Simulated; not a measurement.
# Band structure of 1T-TiO₂ monolayer

1T-TiO₂ monolayer; a = 2.977 Å in the plane. These bands were calculated with the PBE functional (a plane-wave cutoff of 420 eV and 18 × 18 × 1 k-points). Zero is the top of the valence band.

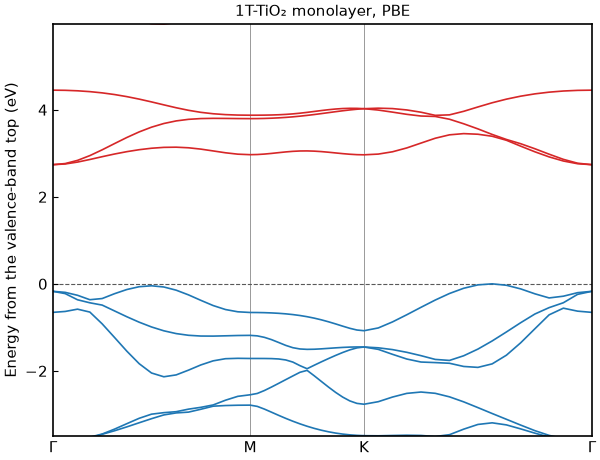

**Where on the path does the valence band peak?** Between Γ and K (about 44 % of the way from Γ).

**Where does the lowest empty state lie?** At Γ.

**Is the gap on this path direct, and how large is it?** Indirect, 2.74 eV; the smallest vertical gap is 2.91 eV.

PBE as a rule gives too small a gap, so the measured one is probably larger.

Cost of the run (SCF, bands and DOS, PBE-D3(BJ), TiO2, 3 atoms, k-mesh 18×18×1, cutoff 420 eV): 8.5 s of wall time on 2 threads of Arm Neoverse V2, shared host.
